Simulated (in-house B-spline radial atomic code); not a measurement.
S, Ce, Sm, Os and Rn. Method: Hartree–Fock, non-relativistic against Dirac–Coulomb (computed with a radial B-spline solver).

A figure with this caption is to be made: «The effect of relativity on the mean radius of the outermost shell, taken as the one with the largest non-relativistic radius (j-weighted means).» What will it show?

The strongest contraction is in Os (6s, 3.60 to 3.17 bohr, −12 %). No shell expands; the smallest change is in S (3p, 2.07 to 2.07 bohr, −0.012 %).

Here it is:

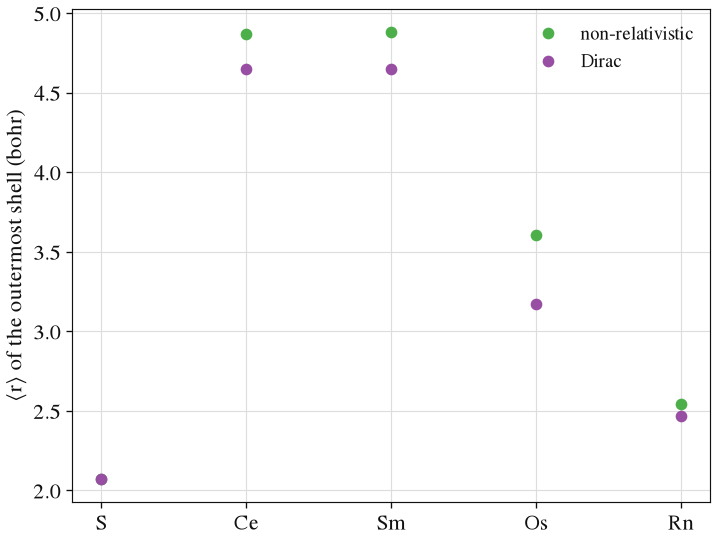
